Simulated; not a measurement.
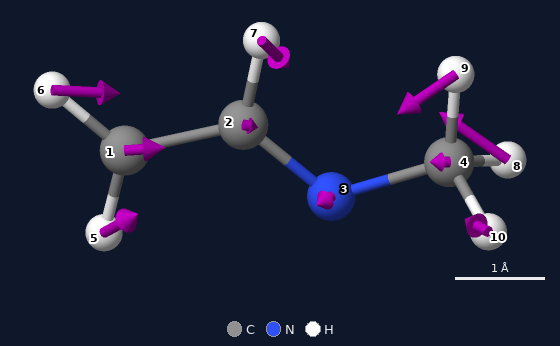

This is a relaxation of C3H6N (multiplicity 2). The starting structure is drawn; purple arrows show the displacements, 20 times their true length. The two geometries are superimposed by the best rigid fit.

A ball-and-stick model, seen at a tilt.

The start comes from PBE-D4/def2-SVP.

The calculation used UKS PBE0-D4/def2-TZVP. Set-up: force threshold 0.005 eV/Å; at most 150 steps.

Q: Atoms of which element are displaced furthest, and by how much?

A: Hydrogen: up to 0.048 Å, against 0.023 Å for carbon.

Q: Describe the change and its energy.

A: The atom that moves furthest after the best rigid fit is H8 (0.048 Å). Largest moves by element: H 0.048 Å, C 0.023 Å, N 0.013 Å. Near-neighbour distances that change, for instance: C2–H7 1.120 → 1.099 Å, C4–H10 1.114 → 1.096 Å, C1–H5 1.101 → 1.083 Å, C1–C2 1.403 → 1.387 Å. After 5 accepted moves (6 points after the start) the energy has fallen by 1.16 kcal/mol. The largest force component goes from 0.66 to 0.0033 eV/Å. The line search rejected the trial step at point 3 of the run, counted from 0. The run took roughly 70 core-seconds on a shared host.

Hardware used: 4 threads of Arm Neoverse V1. The machine was shared with other jobs. The program was a development build.
